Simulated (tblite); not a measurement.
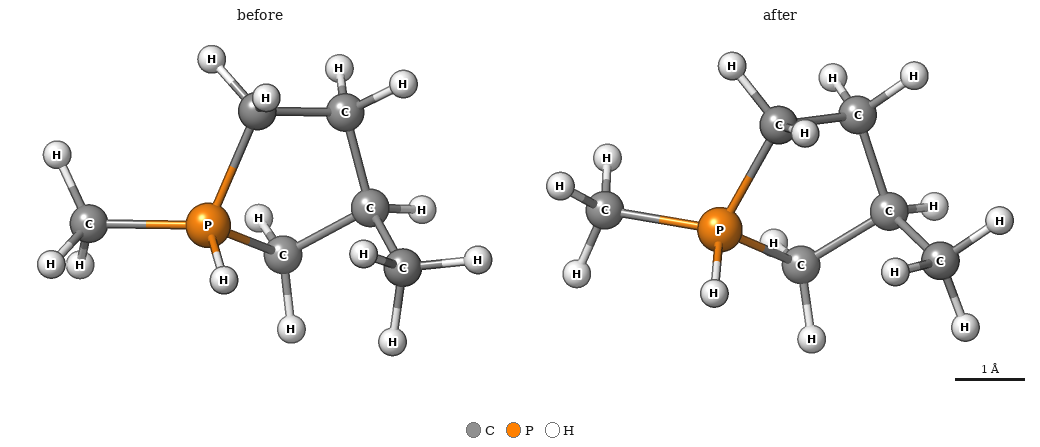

The structure of C₆H₁₄P (charge +1) before (left) and after (right) a relaxation, at one scale.

Style: ball-and-stick. Shown face on.

Method: GFN2-xTB geometry optimisation, gas phase in tblite. 

Q: What changed between the two?

A: The atom that moves furthest after the best rigid fit is an H atom (1.16 Å). Largest moves by element: H 1.16 Å, C 0.31 Å, P 0.14 Å. Some distances before and after: C–C 1.481 → 1.533 Å, C–H 1.130 → 1.089 Å, C–C 1.500 → 1.540 Å, C–P 1.778 → 1.803 Å. Among the angles between lasting bonds that change: P–C–H 116.0° → 109.0°, C–C–H 106.0° → 112.3°, C–C–P 97.0° → 103.2°. Groups turn about C–P by about 50°, C–P by about 25°, C–C by about 25°. Over 106 geometry steps the energy falls by 14.0 kcal/mol.

Run time: the GFN2-xTB geometry optimisation behind this (21 atoms in its input) took 0.74 s on one thread of Arm Neoverse V1, with a peak memory of 0.18 GiB. The host was shared with other jobs, which can slow a run.
